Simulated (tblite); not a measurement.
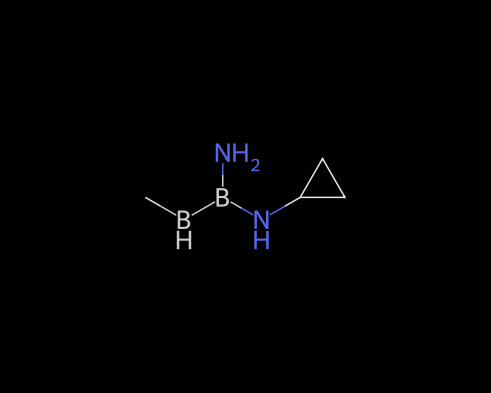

(Drawn from a calculation with tblite.)

Q: Write the SMILES.

A: CBB(N)NC1CC1

Q: Give the formula, hydrogens included.

A: C4H12B2N2.

Q: An optimisation with GFN2-xTB gave a structure of which point group?

A: C1. Other conformers may differ.

Time and hardware: the GFN2-xTB harmonic vibrations run behind this (20 atoms in its input) took 1.1 s of wall time on one thread of Arm Neoverse N1, with a peak memory of 0.18 GiB. The host was shared with other jobs, which can slow a run.
